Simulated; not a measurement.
**Cs₈Sb₂Ca₆F₂₄: geometry relaxation (part 2 of 2)**

Continued. System: Cs₈Sb₂Ca₆F₂₄ (defect cell, 40 atoms in the cell). Method: DFT, PBEsol, PAW, plane waves; cutoff 420 eV, 1×1×1 k-mesh, Fermi–Dirac smearing of 0.01 eV.

Output, continued:
```
SCF iter   1: F=—  HF=-87532.791973 eV  |F-HF|=—  |Δ(HF+E_count)|=         —  Δρ=3.77e-3  dr2=7.87e-2  ethr=2.49e-4  ⟨swp⟩=3.0  Hψ=399  notcnv=0  defer=35
preconditioner: auto → Resta (q_TF=auto, 2.392 Å⁻¹)  ε∞=3.5  [insulator: Δε(μ)=1.550 eV  Ē_g=13.721 eV  σ=0.010 eV  W_gap=1.00  n_scr=170 (ndim 8)  ℏωp=21.8 eV  f_vac=0.025  D(μ)=0.00/eV (n_scr^D=0)  ε∞_Penn≈3.5]
SCF iter   2: F=—  HF=-87532.769473 eV  |F-HF|=—  |Δ(HF+E_count)|=   2.25e-2  Δρ=1.63e-3  dr2=1.05e-2  ethr=2.38e-5  ⟨swp⟩=3.0  Hψ=405  notcnv=0  defer=35
SCF iter   3: F=—  HF=-87532.766601 eV  |F-HF|=—  |Δ(HF+E_count)|=   2.87e-3  Δρ=5.98e-4  dr2=1.64e-3  ethr=3.17e-6  ⟨swp⟩=2.0  Hψ=334  notcnv=0  defer=35
SCF iter   4: F=—  HF=-87532.766307 eV  |F-HF|=—  |Δ(HF+E_count)|=   2.94e-4  Δρ=2.02e-4  dr2=1.40e-4  ethr=4.98e-7  ⟨swp⟩=2.0  Hψ=324  notcnv=0  defer=35
SCF iter   5: F=—  HF=-87532.766288 eV  |F-HF|=—  |Δ(HF+E_count)|=   1.94e-5  Δρ=4.24e-5  dr2=1.49e-5  ethr=4.26e-8  ⟨swp⟩=2.0  Hψ=316  notcnv=0  defer=35
SCF iter   6: F=—  HF=-87532.766475 eV  |F-HF|=—  |Δ(HF+E_count)|=   1.88e-4  Δρ=2.28e-5  dr2=2.50e-6  ethr=4.52e-9  ⟨swp⟩=2.0  Hψ=335  notcnv=0  defer=35
SCF iter   7: F=—  HF=-87532.766476 eV  |F-HF|=—  |Δ(HF+E_count)|=   3.57e-7  Δρ=1.14e-5  dr2=5.66e-7  ethr=7.59e-10  ⟨swp⟩=2.0  Hψ=319  notcnv=0  defer=35
SCF iter   8: F=-87532.766476 eV  HF=-87532.766476 eV  |F-HF|=7.73e-9  |Δ(HF+E_count)|=   9.86e-8  Δρ=2.25e-6  dr2=2.97e-8  ethr=3.03e-11  ⟨swp⟩=11.0  Hψ=1043  notcnv=0
SCF 30 converged in 8 iterations: F = -87532.766476 eV  dr2 = 2.97e-8
  greatest PAW one-centre occupation: 0.998 electrons in one spin orbital (limit 2), on the Sb atom at site 8 (counted from 0), in its partial waves of l = 2
relax step  30: F+E_penalty+E_count = -87532.76647580 eV  Δ(F+E_penalty+E_count) = -3.042e-3 eV  max|allowed force component| = 8.227e-2 eV/Å  Δτ_max = 0.0380 Å  (8 SCF iters, accepted)
SCF iter   1: F=—  HF=-87532.789788 eV  |F-HF|=—  |Δ(HF+E_count)|=         —  Δρ=3.41e-3  dr2=6.33e-2  ethr=2.01e-4  ⟨swp⟩=4.0  Hψ=397  notcnv=0  defer=35
preconditioner: auto → Resta (q_TF=auto, 2.392 Å⁻¹)  ε∞=3.5  [insulator: Δε(μ)=1.539 eV  Ē_g=13.719 eV  σ=0.010 eV  W_gap=1.00  n_scr=170 (ndim 8)  ℏωp=21.8 eV  f_vac=0.025  D(μ)=0.00/eV (n_scr^D=0)  ε∞_Penn≈3.5]
SCF iter   2: F=—  HF=-87532.771587 eV  |F-HF|=—  |Δ(HF+E_count)|=   1.82e-2  Δρ=1.47e-3  dr2=8.35e-3  ethr=1.92e-5  ⟨swp⟩=3.0  Hψ=405  notcnv=0  defer=35
SCF iter   3: F=—  HF=-87532.769274 eV  |F-HF|=—  |Δ(HF+E_count)|=   2.31e-3  Δρ=5.24e-4  dr2=1.22e-3  ethr=2.53e-6  ⟨swp⟩=3.0  Hψ=335  notcnv=0  defer=35
SCF iter   4: F=—  HF=-87532.769049 eV  |F-HF|=—  |Δ(HF+E_count)|=   2.25e-4  Δρ=1.80e-4  dr2=9.52e-5  ethr=3.69e-7  ⟨swp⟩=2.0  Hψ=324  notcnv=0  defer=35
SCF iter   5: F=—  HF=-87532.769296 eV  |F-HF|=—  |Δ(HF+E_count)|=   2.47e-4  Δρ=3.97e-5  dr2=1.03e-5  ethr=2.89e-8  ⟨swp⟩=2.0  Hψ=334  notcnv=0  defer=35
SCF iter   6: F=—  HF=-87532.769298 eV  |F-HF|=—  |Δ(HF+E_count)|=   2.52e-6  Δρ=2.13e-5  dr2=2.36e-6  ethr=3.12e-9  ⟨swp⟩=2.0  Hψ=329  notcnv=0  defer=35
SCF iter   7: F=—  HF=-87532.769298 eV  |F-HF|=—  |Δ(HF+E_count)|=   9.77e-8  Δρ=8.18e-6  dr2=3.14e-7  ethr=7.15e-10  ⟨swp⟩=2.0  Hψ=319  notcnv=0  defer=35
SCF iter   8: F=-87532.769298 eV  HF=-87532.769298 eV  |F-HF|=6.21e-9  |Δ(HF+E_count)|=   1.00e-7  Δρ=1.93e-6  dr2=2.43e-8  ethr=3.03e-11  ⟨swp⟩=12.0  Hψ=987  notcnv=0
SCF 31 converged in 8 iterations: F = -87532.769298 eV  dr2 = 2.43e-8
relax step  31: F+E_penalty+E_count = -87532.76929805 eV  Δ(F+E_penalty+E_count) = -2.822e-3 eV  max|allowed force component| = 2.612e-2 eV/Å  Δτ_max = 0.0455 Å  (8 SCF iters, accepted)
```

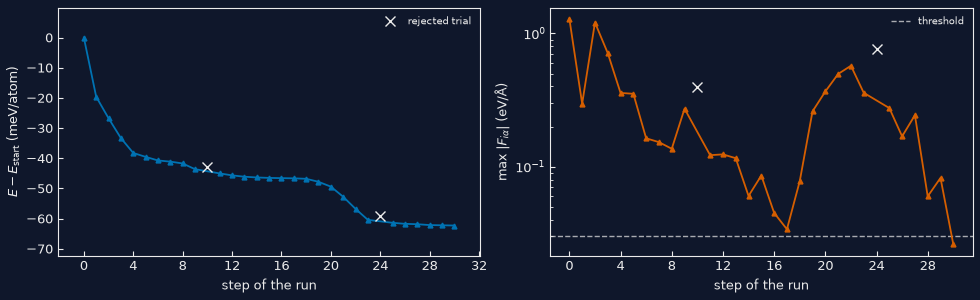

Figure 1. Progress of the relaxation, step by step (the first geometry is step 0 here and step 1 in the log).

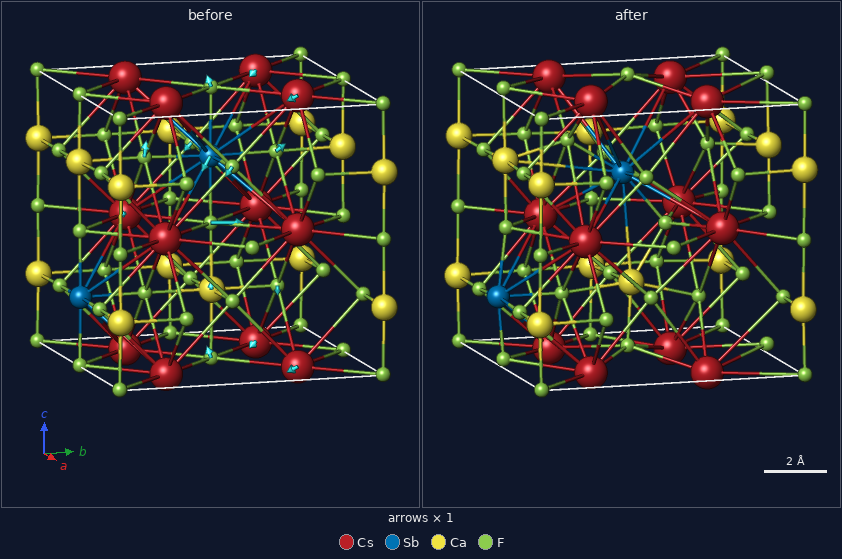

Figure 2. Before (left) and after (right) the relaxation, at one scale (ball-and-stick view of the cell of the calculation (origin shifted), seen slightly off an axis). The teal arrows give the displacements, at true length. The atom that moves furthest is F17 (1.15 Å). Largest moves by element: F 1.15 Å, Sb 0.61 Å, Cs 0.45 Å, Ca 0.26 Å. The cell doesn't change. Distances before and after: Cs1–F17 3.154 → 4.270 Å, Cs5–F17 3.220 → 4.275 Å, Sb9–F18 2.285 → 3.237 Å, Sb9–Ca11 4.441 → 3.660 Å. Near contacts open: Cs1–F17 (3.15 → 4.27 Å), Cs5–F17 (3.22 → 4.27 Å), Sb9–F18 (2.29 → 3.24 Å), Sb9–F35 (2.25 → 3.02 Å). Among the angles that change: Sb9–F17–Ca11 178.2° → 108.2°, Sb9–F33–Ca12 176.4° → 133.4°, F17–Ca11–F34 88.8° → 127.5°. Over 30 geometry steps the energy falls by 62.3 meV per atom. The largest force component goes from 1.3 to 0.026 eV/Å. The line search rejected the trial steps at points 10, 24 (counted from 0) and went back. (Atoms are counted from 1 in the order of the input.)

```
SCF converged after 8 iterations
Free energy (F): -87532.769298 eV
Harris-Foulkes:  -87532.769298 eV  (|F-HF|=6.21e-9)
Internal energy: -87532.769298 eV  (E = F + TS)
E sigma→0 (E₀):  -87532.769298 eV
Fermi energy:    8.660616 eV
--- Per-component energies (eV) ---
  E_band       = -2056.898660
  E_kinetic    = 8200.435693
  E_local      = -25026.766822  (includes V_loc(G=0)·N_el)
  E_nonlocal   = 3133.337945
  E_hartree    = 9722.694720
  E_xc         = -4383.040900
  E_vxc        = -4690.048955  (∫ρ·V_xc dr)
  E_paw        = -58529.507945  (= ΣΔE_a)
  E_vpaw       = -3119.290577  (= ΣTr[D̂ρ^β])
  E_aug_tail   = 0.048700  (compensation charges beyond the density's cutoff)
  E_ewald      = -20653.519072
  E_core_change = 3.548384  (= ΣΔE_core)
  E_smearing   = -0.000000  (= −TS)
  E_closure    = 0.000000  (closes the sum)
  Σ components = -87532.769298   (vs F -87532.769298, Δ=0.00e0)
--- Forces (eV/Å), atoms counted from 1 ---
  atom   1  Cs     0.00546018    -0.00244716    -0.00114658
  atom   2  Cs     0.00299877    -0.00135760     0.00533793
  atom   3  Cs    -0.00948361     0.00530498     0.00056411
  atom   4  Cs    -0.00015529     0.00385313    -0.01263370
  atom   5  Cs     0.00228620    -0.00067669     0.00096001
  atom   6  Cs    -0.00517564     0.00166381     0.00405821
  atom   7  Cs     0.00433446     0.00128716     0.00038739
  atom   8  Cs     0.00062521    -0.00151991    -0.01372559
  atom   9  Sb    -0.00067942     0.02143414     0.01336820
  atom  10  Sb    -0.00594347    -0.00796245    -0.00159568
  atom  11  Ca     0.00163603    -0.01827019    -0.00750353
  atom  12  Ca    -0.00420286    -0.01165519    -0.00158244
  atom  13  Ca     0.00358489     0.00006411     0.01001771
  atom  14  Ca    -0.00247818    -0.01006255    -0.01280479
  atom  15  Ca     0.00015083    -0.00440223     0.00425687
  atom  16  Ca    -0.00377775     0.00938761    -0.00413062
  atom  17  F      0.00307467     0.00569130     0.01801964
  atom  18  F      0.00292277    -0.02401925    -0.01037229
  atom  19  F     -0.00406009     0.01825802     0.00608971
  atom  20  F     -0.00245479    -0.01716043    -0.01520004
  atom  21  F     -0.00155185    -0.00043059     0.00036320
  atom  22  F      0.00107790     0.00584255    -0.00260974
  atom  23  F     -0.00105600    -0.00076445    -0.00387809
  atom  24  F     -0.00146096    -0.00315852     0.00017166
  atom  25  F      0.00216520    -0.00104822     0.00353540
  atom  26  F      0.00527845     0.00265805     0.00235171
  atom  27  F     -0.00223012    -0.00064743     0.00096547
  atom  28  F      0.01270869    -0.00242755     0.00096823
  atom  29  F     -0.00875087    -0.00151523    -0.00021438
  atom  30  F     -0.00546335     0.00352973     0.00983834
  atom  31  F      0.00592435    -0.00098725     0.00369027
  atom  32  F     -0.00254919    -0.00170059     0.00420344
  atom  33  F      0.00336964     0.00894033    -0.00448117
  atom  34  F     -0.00225217     0.00754003     0.00914838
  atom  35  F      0.00612889    -0.00431510    -0.00056204
  atom  36  F      0.00064866     0.02611423    -0.00802558
  atom  37  F      0.00160142     0.00392759    -0.00432755
  atom  38  F     -0.00261555    -0.00112308     0.00521544
  atom  39  F     -0.00157966    -0.00554553     0.00209071
  atom  40  F      0.00194519    -0.00233980    -0.00073648
  max |Σ_I F_I| component: 7.17e-5 eV/Å
--- Band table (eV) ---
  k-point 0: bands = ["-32.6901", "-32.4689", "-32.4044", "-32.3905", "-32.2317", "-32.1240", "-23.5665", "-23.5504", "-23.4898", "-23.4859", "-23.4648", "-21.5704", "-21.5256", "-21.0906", "-21.0679", "-20.9419", "-17.5279", "-17.2272", "-17.0256", "-16.9356", "-16.7278", "-16.7042", "-16.6305", "-16.5535", "-16.5350", "-16.5187", "-16.4924", "-16.4774", "-16.4509", "-16.3510", "-16.2881", "-16.2799", "-16.2167", "-16.1578", "-16.1463", "-16.1123", "-15.9522", "-15.9456", "-15.4415", "-15.2322",
      "-14.1262", "-14.0844", "-14.0755", "-14.0571", "-14.0418", "-14.0273", "-14.0251", "-14.0040", "-13.6977", "-13.6725", "-13.6593", "-13.5523", "-13.5460", "-13.4318", "-13.3819", "-13.3397", "-13.2971", "-13.1454", "-13.0975", "-13.0564", "-13.0301", "-13.0242", "-12.9144", "-12.8387", "-12.7671", "-12.6452", "-3.7986", "-2.1854", "-1.6230", "-1.5699", "-1.4962", "-1.4784", "-1.4477", "-1.4122", "-1.3808", "-1.3480", "-1.3210", "-1.2606", "-1.2276", "-1.1777",
      "-1.1377", "-1.0981", "-1.0827", "-1.0735", "-1.0269", "-0.9935", "-0.9722", "-0.9225", "-0.9083", "-0.8645", "-0.8539", "-0.7626", "-0.2057", "-0.1150", "0.0073", "0.8093", "0.8449", "1.0978", "1.2396", "1.3023", "1.3466", "1.3664", "1.4195", "1.5205", "1.5815", "1.6133", "1.6320", "1.6736", "1.7211", "1.7513", "1.7715", "1.8061", "1.8214", "1.8389", "1.9186", "1.9316", "1.9840", "2.0058", "2.0355", "2.0755",
      "2.0946", "2.1590", "2.1628", "2.1849", "2.2082", "2.2130", "2.2424", "2.2616", "2.2800", "2.3199", "2.3549", "2.3704", "2.3805", "2.4107", "2.4202", "2.4528", "2.4792", "2.4959", "2.5108", "2.5451", "2.5594", "2.5784", "2.6227", "2.6364", "2.6549", "2.6879", "2.7001", "2.7338", "2.7668", "2.8149", "2.8399", "2.8594", "2.8769", "2.9066", "2.9181", "2.9485", "3.2592", "3.4581", "3.5432", "3.5933",
      "3.6738", "3.6992", "4.2512", "4.6908", "7.8905", "9.4307", "9.5512", "9.6804", "10.0617", "10.2159", "11.1947", "11.5760", "11.6416", "11.7169", "11.7404", "11.8052", "11.8259", "11.8708", "11.9135", "11.9588", "12.0217", "12.0485", "12.0927", "12.1261", "12.1594", "12.2048", "12.2409", "12.2631", "12.3161", "12.3549", "12.3854", "12.4067", "12.4459", "12.4861", "12.5664", "12.6308", "12.6865", "12.7640", "12.7904", "12.8679",
      "12.9457", "12.9730", "13.0584", "13.1020", "13.2404"]
--- Relaxed structure (31 steps of the walk, 29 accepted, 0 SCFs on fresh bases) ---
  F+E_penalty+E_count = -87532.76929805 eV   max|allowed force component| = 2.612e-2 eV/Å
  atoms:
    - { symbol: Cs, position: [0.9777210573340692, -0.013170622598588326, -0.006950929653137924] }
    - { symbol: Cs, position: [0.9983139007312135, 0.012545068153758164, 0.5060834942801347] }
    - { symbol: Cs, position: [0.9828143037245024, 0.510809024199607, 0.01236840490973527] }
    - { symbol: Cs, position: [1.0204340106244694, 0.46518432650100605, 0.48147178514687305] }
    - { symbol: Cs, position: [0.5235966031660261, 0.9871589151097072, -0.006000456904256154] }
    - { symbol: Cs, position: [0.5023192613030889, 0.014149538079647476, 0.5048273306525989] }
    - { symbol: Cs, position: [0.5189932693860339, 0.5086732312426095, 0.012251306313952288] }
    - { symbol: Cs, position: [0.4762118443508843, 0.46339713667916693, 0.4746812179834862] }
    - { symbol: Sb, position: [0.25119827026867647, 0.212902146704623, 0.18670912962033112] }
    - { symbol: Sb, position: [0.24997665141980382, 0.7409759846617524, 0.7548387064514811] }
    - { symbol: Ca, position: [0.2509281205751801, 0.24499681823427852, 0.780794429601819] }
    - { symbol: Ca, position: [0.2505204585556195, 0.7673678058098362, 0.2562680717448831] }
    - { symbol: Ca, position: [0.7522094724999016, 0.24218786749806187, 0.24393000966347408] }
    - { symbol: Ca, position: [0.7504376939715994, 0.25097664117799856, 0.7499086723014358] }
    - { symbol: Ca, position: [0.7503464001779004, 0.7480760888755806, 0.2570256885978353] }
    - { symbol: Ca, position: [0.7485176541773472, 0.7432003322904749, 0.7411834908166816] }
    - { symbol: F, position: [0.24998991891664205, 0.3761214665635729, 0.9913720238186926] }
    - { symbol: F, position: [0.24784037527383332, 0.23289903485573069, 0.5462018212609856] }
    - { symbol: F, position: [0.257488017882224, 0.7680919429638375, 1.0101774848509315] }
    - { symbol: F, position: [0.25346722416048334, 0.7599017855869926, 0.523831520277914] }
    - { symbol: F, position: [0.7521173789504568, 0.2505236065291809, 0.9970686855446851] }
    - { symbol: F, position: [0.7511375036238506, 0.2466426752824619, 0.49616384710544414] }
    - { symbol: F, position: [0.7495923260317355, 0.7455337956981749, 0.996855298345861] }
    - { symbol: F, position: [0.7476985283983375, 0.7498922025742465, 0.5001921248821082] }
    - { symbol: F, position: [-0.003269134163944003, 0.22274546365604564, 0.2150497536859917] }
    - { symbol: F, position: [0.9993422881341499, 0.2440587032871281, 0.7686247172938415] }
    - { symbol: F, position: [-0.0012595794194359953, 0.7638689216441799, 0.25065482219887975] }
    - { symbol: F, position: [0.0005660154897908782, 0.747113281465634, 0.7375306533418944] }
    - { symbol: F, position: [0.5086950361531902, 0.2223848225889567, 0.2143330573983088] }
    - { symbol: F, position: [0.5018947221546991, 0.2426343317662723, 0.7675945901714694] }
    - { symbol: F, position: [0.5015977446380865, 0.7588177068822402, 0.25265985971500843] }
    - { symbol: F, position: [0.492339895535732, 0.7472983598918725, 0.7411586436382058] }
    - { symbol: F, position: [0.24967048002662223, 1.0035582257553772, 0.31771136441666825] }
    - { symbol: F, position: [0.25328554205808107, 0.981369310920115, 0.7550631157078225] }
    - { symbol: F, position: [0.2423267233408902, 0.5374134143900959, 0.27369443278649935] }
    - { symbol: F, position: [0.25622112140115977, 0.5005652847715399, 0.7155534461249522] }
    - { symbol: F, position: [0.7507339279612081, 0.9955800405553327, 0.25007772882525403] }
    - { symbol: F, position: [0.749505732536473, -0.004599380779679422, 0.7459236872122678] }
    - { symbol: F, position: [0.7520091292974129, 0.49430012367866244, 0.25215832607956623] }
    - { symbol: F, position: [0.748419109352006, 0.4985085768525099, 0.7514416437894201] }
--- Löwdin populations: 40 sites ---
  site symbol       q [e]
     0     Cs      8.1384
     1     Cs      8.1245
     2     Cs      8.1217
     3     Cs      8.1298
     4     Cs      8.1418
     5     Cs      8.1268
     6     Cs      8.1224
     7     Cs      8.1335
     8     Sb     14.4472
     9     Sb     13.3230
    10     Ca      8.2698
    11     Ca      8.2517
    12     Ca      8.2618
    13     Ca      8.2606
    14     Ca      8.2596
    15     Ca      8.2550
    16      F      7.6645
    17      F      7.7605
    18      F      7.6684
    19      F      7.5949
    20      F      7.7644
    21      F      7.7680
    22      F      7.7697
    23      F      7.7645
    24      F      7.6625
    25      F      7.7658
    26      F      7.7659
    27      F      7.6489
    28      F      7.6691
    29      F      7.7656
    30      F      7.7658
    31      F      7.6303
    32      F      7.6515
    33      F      7.6210
    34      F      7.7561
    35      F      7.6299
    36      F      7.7646
    37      F      7.7681
    38      F      7.7677
    39      F      7.7659
  spilling = 0.007512 (of n_electrons = 330.000000)
```

The run was set up as follows.

Input:
```yaml
crystal:
  lattice:
    - [8.988828, 0.000000, 0.000000]
    - [0.000000, 8.988828, 0.000000]
    - [0.000000, 0.000000, 8.988828]
  atoms:
    - { symbol: Cs, position: [0.997176, 0.002850, 0.001073] }
    - { symbol: Cs, position: [0.999248, 0.000888, 0.502304] }
    - { symbol: Cs, position: [0.999903, 0.499084, 0.002914] }
    - { symbol: Cs, position: [0.996813, 0.497071, 0.499877] }
    - { symbol: Cs, position: [0.501439, 0.996211, 0.000062] }
    - { symbol: Cs, position: [0.500945, 0.000197, 0.499904] }
    - { symbol: Cs, position: [0.501158, 0.500030, 0.004818] }
    - { symbol: Cs, position: [0.501374, 0.499685, 0.498937] }
    - { symbol: Sb, position: [0.254141, 0.245158, 0.246443] }
    - { symbol: Sb, position: [0.251234, 0.753355, 0.752172] }
    - { symbol: Ca, position: [0.248629, 0.252068, 0.752514] }
    - { symbol: Ca, position: [0.252954, 0.747323, 0.252410] }
    - { symbol: Ca, position: [0.753212, 0.248427, 0.249100] }
    - { symbol: Ca, position: [0.751938, 0.246772, 0.749400] }
    - { symbol: Ca, position: [0.749644, 0.750928, 0.247820] }
    - { symbol: Ca, position: [0.748957, 0.750767, 0.748054] }
    - { symbol: F, position: [0.247446, 0.248819, 0.997977] }
    - { symbol: F, position: [0.252533, 0.248219, 0.500627] }
    - { symbol: F, position: [0.250891, 0.751023, 0.996666] }
    - { symbol: F, position: [0.252628, 0.750560, 0.501429] }
    - { symbol: F, position: [0.750632, 0.248885, 0.997421] }
    - { symbol: F, position: [0.752994, 0.249866, 0.502508] }
    - { symbol: F, position: [0.746816, 0.749425, 0.999650] }
    - { symbol: F, position: [0.747254, 0.746741, 0.501087] }
    - { symbol: F, position: [0.002642, 0.253132, 0.249042] }
    - { symbol: F, position: [0.998855, 0.248748, 0.748118] }
    - { symbol: F, position: [0.000187, 0.749448, 0.248846] }
    - { symbol: F, position: [0.001478, 0.752792, 0.750233] }
    - { symbol: F, position: [0.508151, 0.249406, 0.252632] }
    - { symbol: F, position: [0.498836, 0.252768, 0.754207] }
    - { symbol: F, position: [0.501897, 0.753510, 0.255271] }
    - { symbol: F, position: [0.497419, 0.749215, 0.752365] }
    - { symbol: F, position: [0.247347, 0.996912, 0.254036] }
    - { symbol: F, position: [0.250624, 0.997323, 0.754448] }
    - { symbol: F, position: [0.248521, 0.495787, 0.248037] }
    - { symbol: F, position: [0.248355, 0.501681, 0.752245] }
    - { symbol: F, position: [0.750254, 0.999917, 0.246344] }
    - { symbol: F, position: [0.746447, 0.000930, 0.747207] }
    - { symbol: F, position: [0.750356, 0.498375, 0.251359] }
    - { symbol: F, position: [0.754621, 0.500358, 0.750926] }
  symmetry: { detect: false }
kpoints:
  mp_grid: { grid: [1, 1, 1], shift: [0.25, 0.25, 0.25] }
hamiltonian:
  xc: pbesol
scf:
  occupations: { method: fermi_dirac, width: 0.01 }
relax:
  f_tol: 0.03
  max_steps: 80
  escape_saddle: false
  adjacent_minimum: "off"
output:
  forces: true
  eigenvalues: true
  populations: true
```

Launch command:
```bash
dft run in.yaml --threads 8 --pin off --max-ram 13300MiB --runs-dir r --events-out ev --progress --plain
```

Summary:

| quantity | value |
| --- | --- |
| outcome | converged |
| electrons treated | 330 |
| free energy | −87532.7693 eV |
| Fermi energy | 8.661 eV |
| largest force (length of the vector) at the end | 0.027 eV/Å |
| hardware | 8 threads of AMD EPYC, 14 GiB of memory available, shared host |
| wall time | 55 s (CPU time 6.1 min) |
| peak memory | 1.4 GiB |

Remarks:

The k-point mesh may be coarse for a cell of this size, so the results may not be converged.
